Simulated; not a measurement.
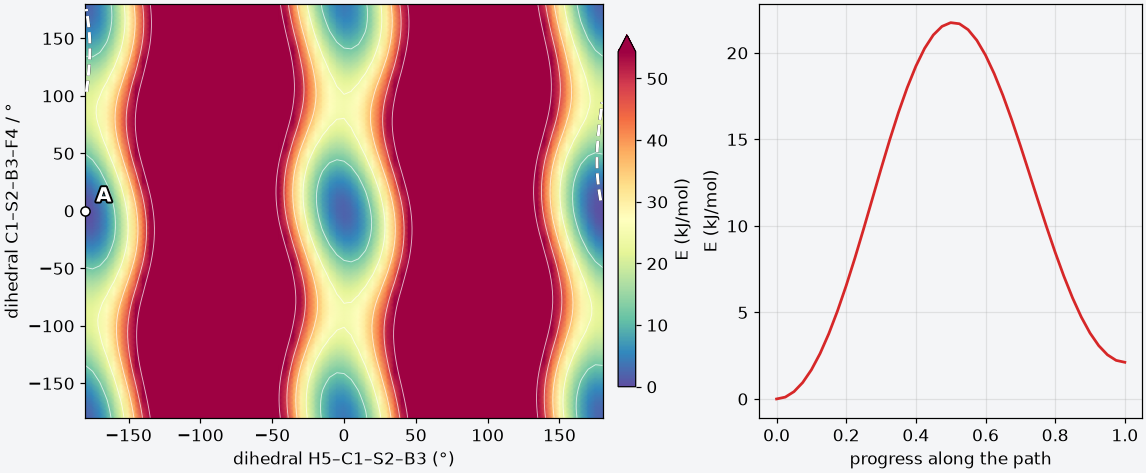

CH₃BFS, SMILES [CH2+]SBF, charge +1. 
- The first coordinate is: dihedral H5–C1–S2–B3; the second: dihedral C1–S2–B3–F4.
- Nothing is relaxed (all other coordinates rigid).
- The scan uses an 18 × 18 grid; 164 points were computed and 160 follow by symmetry.
- Points are written as (first, second).
- All energies are given in kJ/mol relative to the lowest grid point.
- The calculation used RHF/def2-TZVP.

Drawn: a smooth colour map with a few white contour lines, a line along the lowest path, one colour for all values above the top of the scale, the energy along the path at the right, the start A. Between grid points the surface is interpolated.

Describe the path and its barrier.

The easiest path leads from the well at (−180°, 0°) to the well at (−180°, −180°), about 2.1 kJ/mol higher (on a rigid scan; wells that are mirror images or exchange like atoms can differ by this much). Its highest point lies about 22 kJ/mol above the bottom of the first well on the interpolated surface, at about (180°, 90°). The start is the relaxed structure and all else is held, so a fully relaxed path at this level can only be lower.

The run behind this (7 atoms in its input) took 9.2 min on one thread of Arm Neoverse V2. The command was `dft run input.yaml --threads 1 --pin off --max-ram 2560MiB --backend cpu --events-out ev --progress --plain --runs-dir out`. The host was shared with other jobs. The program was a development build.
